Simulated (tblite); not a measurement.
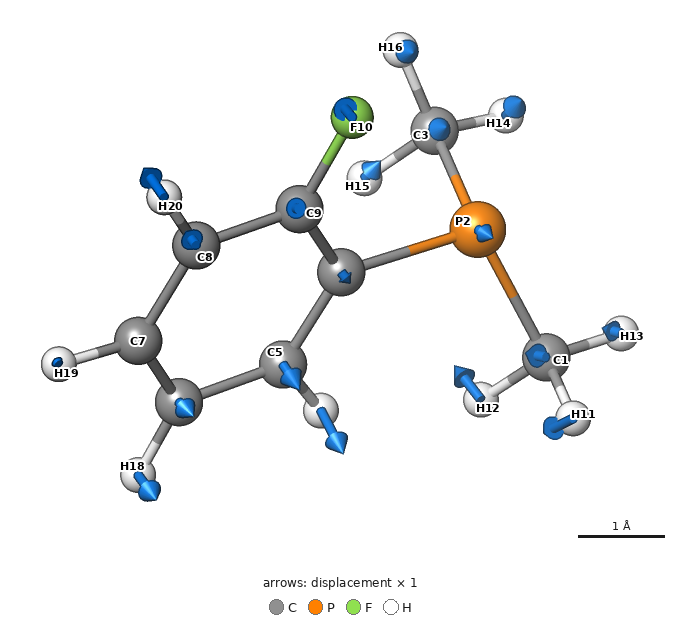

This is a relaxation of C$_{8}$H$_{10}$FP. The starting structure is drawn; blue arrows show the displacements, at their true length. The two geometries are superimposed by the best rigid fit.

A ball-and-stick model, seen from a free direction.

Computed with GFN2-xTB geometry optimisation, gas phase (tblite). 

### What did the optimiser do to the structure, and how much energy did it gain?

An H atom moves most after the best rigid fit: 0.77 Å. By element the largest moves are H 0.77 Å, F 0.62 Å, C 0.45 Å, P 0.28 Å. Some distances before and after: C–H 1.130 → 1.089 Å, C–C 1.363 → 1.389 Å, C–H 1.103 → 1.079 Å, C–C 1.403 → 1.385 Å. Among the angles between lasting bonds that change: C–P–C 108.5° → 97.3°, C–P–C 109.1° → 100.3°, P–C–C 118.8° → 126.3°. Among other motions, torsion angles change about C–P by about 30°. Over 107 geometry steps the energy falls by 0.728 eV. The run took 0.73 s on 1 thread of Arm Neoverse V2, with other jobs on the host.
